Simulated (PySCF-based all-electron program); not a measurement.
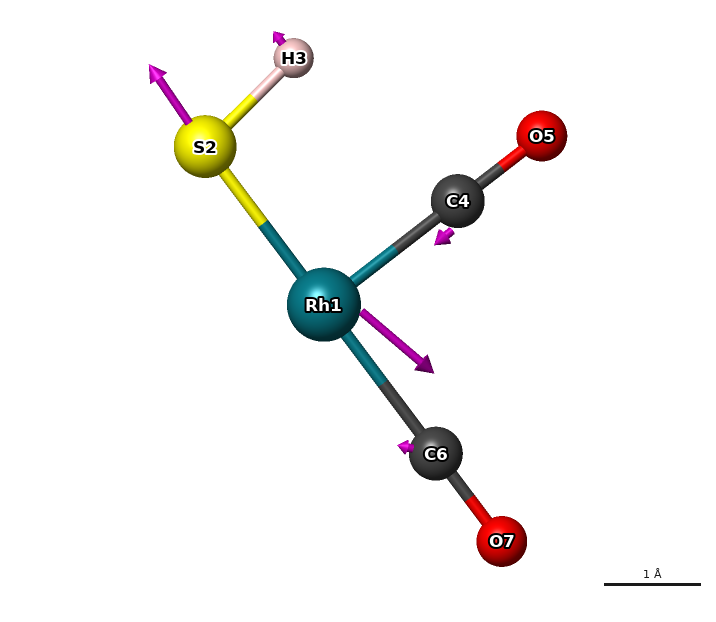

Arrows show the forces on the atoms, 0.2 Å of arrow for 1 eV/Å; forces under a tenth of the largest aren't drawn. The species is neutral and a spin singlet. Level of theory: PBE, all-electron, scalar-relativistic (Koelling-Harmon), large uncontracted Gaussian sets (PySCF-based all-electron program).

### On which atom is the force largest, and how large is it?

On Rh1: 5.03 eV/Å.

### Which bond do the forces act along most?

Rh1–S2, now 2.070 Å: the forces push its atoms apart, so a first step downhill lengthens it.

List the force components in the frame of the picture (x right, y up, z towards the viewer), in eV/Å.

```json
{"atom": "Rh1", "Fx": "3.81", "Fy": "−3.24", "Fz": "−0.56"}
{"atom": "S2", "Fx": "−2.12", "Fy": "3.10", "Fz": "0.16"}
{"atom": "H3", "Fx": "−0.50", "Fy": "0.66", "Fz": "0.05"}
{"atom": "C4", "Fx": "−0.93", "Fy": "−0.76", "Fz": "0.32"}
{"atom": "O5", "Fx": "0.27", "Fy": "0.18", "Fz": "−0.09"}
{"atom": "C6", "Fx": "−0.81", "Fy": "0.18", "Fz": "0.18"}
{"atom": "O7", "Fx": "0.28", "Fy": "−0.12", "Fz": "−0.05"}
```
